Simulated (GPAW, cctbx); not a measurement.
# Convergence of structure factors with the k-point mesh: K₂S

K₂S in the cubic space group Fm3̄m, with a = 7.454 Å. Three structure factors of the conventional cell, by PBE in GPAW, with meshes from 2 × 2 × 2 to 5 × 5 × 5 at a cutoff of 450 eV. The cell and the atoms were relaxed with PBE first.

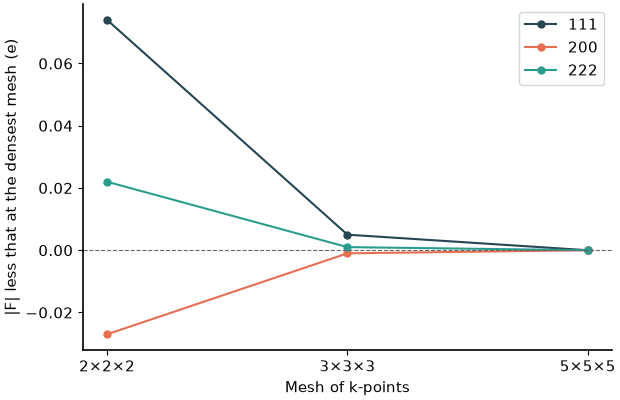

At 2 × 2 × 2 the worst of the three is off by 0.074 e from the last run. From 3 × 3 × 3 on, all three stay within 0.01 e of it. Bonding changes these structure factors by 2.09, 1.05 and 0.57 e.

Values given without a source come from calculations.

Wall times of the underlying runs (K2S), on shared hosts:

| program | run | level | atoms | k-mesh | cutoff | hardware | runs | wall time |
| --- | --- | --- | --- | --- | --- | --- | --- | --- |
| GPAW | SCF and density | PBE | 3 | 5×5×5 | 450 eV | 4 MPI ranks of Arm Neoverse N1 | 1 | 9.2 s |
| cctbx | structure factors | – | – | – | – | 1 thread of Arm Neoverse N1 | 3 | 0.4 to 0.43 s each |
| GPAW | SCF and density | PBE | 3 | 3×3×3 | 450 eV | 4 MPI ranks of Arm Neoverse N1 | 1 | 8 s |
| GPAW | SCF and density | PBE | 3 | 2×2×2 | 450 eV | 4 MPI ranks of Arm Neoverse N1 | 1 | 7.2 s |

Each time is that of one step. Some steps read the files of earlier runs, which need not all be listed here.
